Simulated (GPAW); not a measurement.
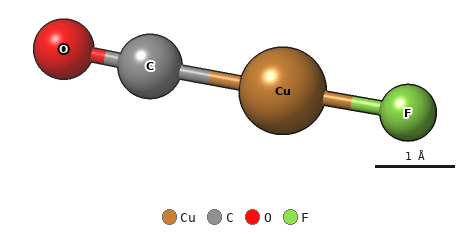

**Figure 1.** The structure (ball-and-stick view, seen at an oblique angle). Sticks mark near contacts. Bond lengths as drawn: Cu–F 1.65 Å, C–Cu 1.74 Å and C–O 1.14 Å.

## CCuFO: property calculation

The run: property calculation of CCuFO (Cu(CO)F), SMILES [O+]#[C-]->[Cu][F]. Method and program: BLYP/real-space grid, RKS, scalar-relativistic datasets (GPAW 26.7.0).

The geometry comes from this level: GFN2-xTB.

Input (CCuFO_sp.py)
```python
import numpy as np
from ase import Atoms
from ase.units import Debye
from gpaw import GPAW, setup_paths
from gpaw.atom.configurations import parameters
from gpaw.atom.generator import Generator

# Atomic positions
mol = Atoms(["Cu", "C", "O", "F"],
    positions=[[ -0.016120,   0.010630,  -0.743310],
               [  0.001020,   0.000900,   1.000750],
               [  0.030730,  -0.012530,   2.135900],
               [ -0.015630,   0.000990,  -2.393340]])
mol.center(vacuum=5.0)

# PAW datasets for this functional
for symbol in ["C", "Cu", "F", "O"]:
    Generator(symbol, xcname="BLYP", scalarrel=True, nofiles=True, txt=None).run(**parameters[symbol])
setup_paths.insert(0, ".")

# Ground state
dft = GPAW(mode="fd",
           h=0.2,
           eigensolver="davidson",
           occupations={"name": "fermi-dirac", "width": 0.01},
           xc="BLYP",
           maxiter=100,
           txt="-")
mol.calc = dft

energy = mol.get_potential_energy()
print(f"Energy                  {energy:.5f} eV")
forces = mol.get_forces()
print("Forces (eV/Ang)")
for symbol, f in zip(mol.symbols, forces):
    print(f'{symbol:2} {f[0]:9.4f} {f[1]:9.4f} {f[2]:9.4f}')
dipole = mol.get_dipole_moment() / Debye
print(f"Dipole = {np.linalg.norm(dipole):.3f} D")

# Other functionals on this density
nsc = {}
for xc in ["PW91", "PBE", "GGA_X_B88+GGA_C_P86", "GGA_XC_B97_D", "GGA_X_PBEINT+GGA_C_PBEINT", "GGA_X_B88+GGA_C_PW91"]:
    nsc[xc] = energy + dft.get_xc_difference(xc)
    print(f'{xc:32} {nsc[xc]:12.4f} eV')
```

Run on 1 thread of Intel Xeon @ 2.70GHz, 189 GiB of memory available, shared host.

Launch command:
```bash
python3 -u CCuFO_sp.py | tee CCuFO_sp.out
```

The program's output
```
__  _  _
 | _ |_)|_||  |
 |__||  | ||/\| - 26.7.0

units:  Angstrom and eV
cores:  1
OpenMP: False

Versions:
  Python: 3.12.14
  ASE:    3.29.0
  Numpy:  2.5.5
  Scipy:  1.18.1
  Libxc:  7.0.0

Input parameters:
  mode=FD(),
  eigensolver=Davidson(niter=2),
  h=0.2,
  maxiter=100,
  occupations=Occupations(name='fermi-dirac', width=0.01),
  xc=XC(name='BLYP')

Diagonalizing LCAO Hamiltonian
Converting LCAO to fd mode
       .------------------------.
      /|                        |
     / |                        |
    /  |                        |
   /   |                        |
  /    |                        |
 *     |                        |
 |     |                        |
 |     |                        |
 |     |         O              |
 |     |                        |
 |     |        C               |
 |     |                        |
 |     |        Cu              |
 |     |                        |
 |     |        F               |
 |     |                        |
 |     |                        |
 |     .------------------------.
 |    /                        /
 |   /                        /
 |  /                        /
 | /                        /
 |/                        /
 *------------------------*

Atoms  # Å, Bohr magnetons
|   | symbol |        x |        y |        z |    initial magnetic moments |
|---|--------|----------|----------|----------|-----------------------------|
| 0 |     Cu | 5.000000 | 5.023160 | 6.650030 | ( 0.0000,  0.0000,  0.0000) |
| 1 |      C | 5.017140 | 5.013430 | 8.394090 | ( 0.0000,  0.0000,  0.0000) |
| 2 |      O | 5.046850 | 5.000000 | 9.529240 | ( 0.0000,  0.0000,  0.0000) |
| 3 |      F | 5.000490 | 5.013520 | 5.000000 | ( 0.0000,  0.0000,  0.0000) |

Unit cell  # Å
| periodic |         x |         y |         z |   lengths |    angles |
|----------|-----------|-----------|-----------|-----------|-----------|
|       no | 10.046850 |  0.000000 |  0.000000 | 10.046850 | 90.000000 |
|       no |  0.000000 | 10.023160 |  0.000000 | 10.023160 | 90.000000 |
|       no |  0.000000 |  0.000000 | 14.529240 | 14.529240 | 90.000000 |

Number of symmetries: 1
Symmetry operations  # r_c * U_cc + t_c -> r_c
|   | kind |            matrix            |
|---|------|------------------------------|
| 0 |  E   |  1, 0, 0,  0, 1, 0,  0, 0, 1 |

BZ-sampling:
  Number of BZ points: 1
  Number of IBZ points: 1

  Monkhorst-Pack size: [1, 1, 1]
  Monkhorst-Pack shift: [0, 0, 0]

K-points  # in reciprocal-cell coordinates
|   |                                coordinates |     weight |
|---|--------------------------------------------|------------|
| 0 | (  0.00000000,   0.00000000,   0.00000000) | 1.00000000 |

Uniform wave function grid shape: (np.int64(51), np.int64(51), np.int64(71))
Spin-components: 1 (collinear spins)
Bands:           21
Projectors:      21
Spin-degeneracy: 2
Datatype:        float64

  Storage: CPU
  Wave functions: 31_024_728 bytes (31_024_728 per core)

Parallelization:
  kpt:    1
  domain: 1
  band:   1

Density:
  Valence electrons: 28.0
  Components: 1
  Grid points: [52 52 72]
  Charge: 0.0  # |e|

Potential:
  Grid points: [52 52 72]

species:
  Cu:
    name:    Copper
    Z:       29.0
    valence: 11
    core:    18
    charge:  0.0  # [|e|]
    file:    Cu.BLYP
    compensation charges:
      type: gauss
      rc: 0.33  # [Å]
      lmax: 2
    cutoffs:
      filter: 2.06  # [Å]
      core: 2.43  # [Å]
    projectors
    | kind |    occ | energy [eV] | rcut [Å] |
    |------|--------|-------------|----------|
    |   4s |  1.000 |      -4.650 |    1.164 |
    |   4p |  0.000 |      -0.723 |    1.164 |
    |   3d | 10.000 |      -5.009 |    1.058 |
    |    s |        |      22.562 |    1.164 |
    |    p |        |      26.488 |    1.164 |
    |    d |        |      22.203 |    1.058 |

    Using partial waves for Cu as LCAO basis

  C:
    name:    Carbon
    Z:       6.0
    valence: 4
    core:    2
    charge:  0.0  # [|e|]
    file:    C.BLYP
    compensation charges:
      type: gauss
      rc: 0.20  # [Å]
      lmax: 2
    cutoffs:
      filter: 1.14  # [Å]
      core: 1.14  # [Å]
    projectors
    | kind |    occ | energy [eV] | rcut [Å] |
    |------|--------|-------------|----------|
    |   2s |  2.000 |     -13.611 |    0.635 |
    |   2p |  2.000 |      -5.237 |    0.635 |
    |    s |        |      13.600 |    0.635 |
    |    p |        |      21.974 |    0.635 |
    |    d |        |       0.000 |    0.635 |

    Using partial waves for C as LCAO basis

  O:
    name:    Oxygen
    Z:       8.0
    valence: 6
    core:    2
    charge:  0.0  # [|e|]
    file:    O.BLYP
    compensation charges:
      type: gauss
      rc: 0.21  # [Å]
      lmax: 2
    cutoffs:
      filter: 1.17  # [Å]
      core: 0.83  # [Å]
    projectors
    | kind |    occ | energy [eV] | rcut [Å] |
    |------|--------|-------------|----------|
    |   2s |  2.000 |     -23.831 |    0.688 |
    |   2p |  4.000 |      -9.023 |    0.598 |
    |    s |        |       3.380 |    0.688 |
    |    p |        |      18.189 |    0.598 |
    |    d |        |       0.000 |    0.619 |

    Using partial waves for O as LCAO basis

  F:
    name:    Fluorine
    Z:       9.0
    valence: 7
    core:    2
    charge:  0.0  # [|e|]
    file:    F.BLYP
    compensation charges:
      type: gauss
      rc: 0.20  # [Å]
      lmax: 2
    cutoffs:
      filter: 1.14  # [Å]
      core: 0.74  # [Å]
    projectors
    | kind |    occ | energy [eV] | rcut [Å] |
    |------|--------|-------------|----------|
    |   2s |  2.000 |     -29.774 |    0.635 |
    |   2p |  5.000 |     -11.120 |    0.635 |
    |    s |        |      -2.562 |    0.635 |
    |    p |        |      16.091 |    0.635 |
    |    d |        |       0.000 |    0.635 |

    Using partial waves for F as LCAO basis

Reference energy: -50819.907118  # eV

eigensolver:
  Davidson
  Converge bands: occupied
  niter=2

density mixing:
  MSR1-Mixer
  Pratt-step length: 0.05
  Maximum mixing coefficient: 0.75
  Old densities: 10
  SVD Regularization: 0.005
  Good broyden scale: 1.0
  Trust region scale: 1.0
  Backstep threshold: 4.0
  History deletion threshold: 6.0
  Fourier metric: weight=20.0, sigma=0.015

occupation numbers:
  Fermi-Dirac:
    width: 0.0100  # eV

FastPoissonSolver using
    Stencil: 6*3+1=19 point O(h^6) finite-difference Laplacian
    FFT axes: []
    FST axes: [np.int64(0), np.int64(1), np.int64(2)]

xc functional:
  name: BLYP with 2 nearest neighbor stencil
interpolation: tri-quintic # 5. degree polynomial

Initialization done in: 4.057 s

convergence criteria:
- Maximum [total energy] change in last 3 cyles: 0.0005 eV / valence electron
- Maximum integral of absolute [dens]ity change: 0.0001 electrons / valence electron
- Maximum integral of absolute [eigenst]ate change: 4e-08 eV^2 / valence electron
maximum number of iterations: 100

SCF iterations
|iter     |     time |      energy | eigst |  dens |
|---------|----------|-------------|-------|-------|
|iter:   1| 00:00:05 |  -26.390074 | +1.04 |       |
|iter:   2| 00:00:07 |  -24.385965 | +0.11 | -0.83 |
|iter:   3| 00:00:09 |  -23.259773 | -0.25 | -1.00 |
|iter:   4| 00:00:12 |  -22.527513 | -0.17 | -1.14 |
|iter:   5| 00:00:14 |  -22.417613 | -0.89 | -1.40 |
|iter:   6| 00:00:16 |  -22.349727 | -1.14 | -1.56 |
|iter:   7| 00:00:18 |  -22.345636 | -1.91 | -2.13 |
|iter:   8| 00:00:20 |  -22.344872c| -2.23 | -2.40 |
|iter:   9| 00:00:22 |  -22.344580c| -2.97 | -2.81 |
|iter:  10| 00:00:24 |  -22.344557c| -3.39 | -3.14 |
|iter:  11| 00:00:26 |  -22.344552c| -3.80 | -3.50 |
|iter:  12| 00:00:28 |  -22.344555c| -4.13 | -3.80 |
|iter:  13| 00:00:30 |  -22.344559c| -4.47 | -4.68c|
|iter:  14| 00:00:33 |  -22.344561c| -4.77 | -4.84c|
|iter:  15| 00:00:35 |  -22.344562c| -5.03 | -4.97c|
|iter:  16| 00:00:37 |  -22.344562c| -5.33 | -5.14c|
|iter:  17| 00:00:39 |  -22.344562c| -5.56 | -5.54c|
|iter:  18| 00:00:42 |  -22.344562c| -5.91 | -5.65c|
|iter:  19| 00:00:44 |  -22.344562c| -6.15 | -5.98c|
|iter:  20| 00:00:46 |  -22.344562c| -6.32 | -5.95c|
|iter:  21| 00:00:49 |  -22.344563c| -6.72 | -6.49c|
|iter:  22| 00:00:51 |  -22.344563c| -6.95 | -6.62c|
|iter:  23| 00:00:53 |  -22.344563c| -7.21 | -6.66c|
|iter:  24| 00:00:56 |  -22.344563c| -7.63c| -6.42c|

Converged in 24 steps
SCF loop duration: 51.865 s (2.161 s/step)
Energy contributions relative to reference atoms: (reference = -50819.907118)

Energy contributions:
  Kinetic:          20.944775
  Coulomb:         -27.892275
  Zero:              1.082704
  External:          0.000000
  Xc:              -16.479767
  Entropy:          -0.000000
  Spinorbit:         0.000000
  ----------------------------
  Free energy:     -22.344563
  Extrapolated:    -22.344563

dipole moment: (-0.001256, 0.004099, 0.695370)  # |e|*Ang

Fermi level: -4.216
Eigenvalues  # (at kpt = [0.000, 0.000, 0.000])
| band index |      eig [eV] | occ [0-2] |
|------------|---------------|-----------|
|          0 |       -29.720 |     2.000 |
|        ... |               |           |
|          6 |        -9.846 |     2.000 |
|          7 |        -9.404 |     2.000 |
|          8 |        -9.402 |     2.000 |
|          9 |        -7.626 |     2.000 |
|         10 |        -7.620 |     2.000 |
|         11 |        -7.147 |     2.000 |
|         12 |        -7.146 |     2.000 |
|         13 |        -6.945 |     2.000 |
|         14 |        -3.199 |     0.000 |
|         15 |        -3.198 |     0.000 |
|         16 |        -0.536 |     0.000 |
|         17 |        -0.031 |     0.000 |
|         18 |         0.392 |     0.000 |
|         19 |         0.395 |     0.000 |
|         20 |         1.428 |     0.000 |

Gap: 3.746 eV
Transition (v -> c):
  (s=0, k=0, n=13, [0.00, 0.00, 0.00]) -> (s=0, k=0, n=14, [0.00, 0.00, 0.00])
No difference between direct/indirect transitions
vacuum-level: 0.000  # V
Energy                  -22.34456 eV

Forces  # eV/Ang
|        x |        y |        z |
|----------|----------|----------|
| -0.07472 |  0.02832 |  2.71754 |  # Cu   0
|  0.00107 |  0.01835 | -0.59259 |  # C    1
|  0.01985 | -0.00011 |  1.03837 |  # O    2
| -0.30243 |  0.04009 | -3.57054 |  # F    3

Force computation time: 0.146  # s
Forces (eV/Ang)
Cu   -0.0747    0.0283    2.7175
C     0.0011    0.0183   -0.5926
O     0.0198   -0.0001    1.0384
F    -0.3024    0.0401   -3.5705
Dipole = 3.340 D
PW91                                 -17.7525 eV
PBE                                   -7.3063 eV
GGA_X_B88+GGA_C_P86                  -27.1090 eV
GGA_XC_B97_D                         -36.3818 eV
GGA_X_PBEINT+GGA_C_PBEINT             44.7481 eV
GGA_X_B88+GGA_C_PW91                 -24.5551 eV
```

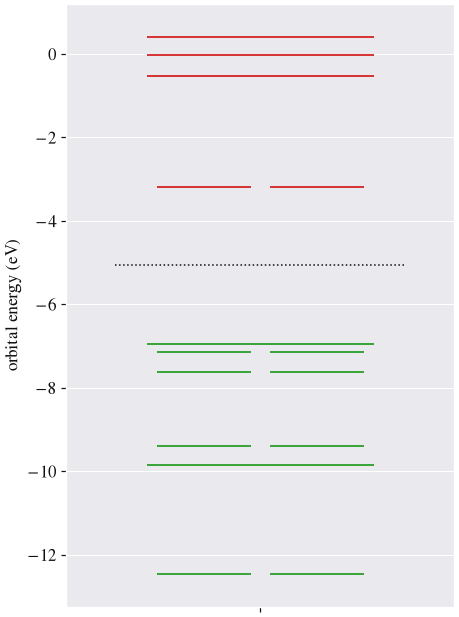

**Figure 2.** Orbital energies near the frontier; the dotted line parts filled from empty levels, and levels within 0.02 eV of each other stand side by side. Highest filled −6.94 eV, lowest empty −3.20 eV, 3.74 eV apart.

Summary

```tsv
quantity	value
outcome	converged
energy relative to the program's reference atoms	−22.3446 eV
largest force	3.584 eV/Å
HOMO	−6.94 eV
LUMO	−3.20 eV
dipole moment	3.34 D
wall time	66 s
peak memory	0.49 GiB
```

Further notes kept with the run: datasets made with stock radii, not tested.
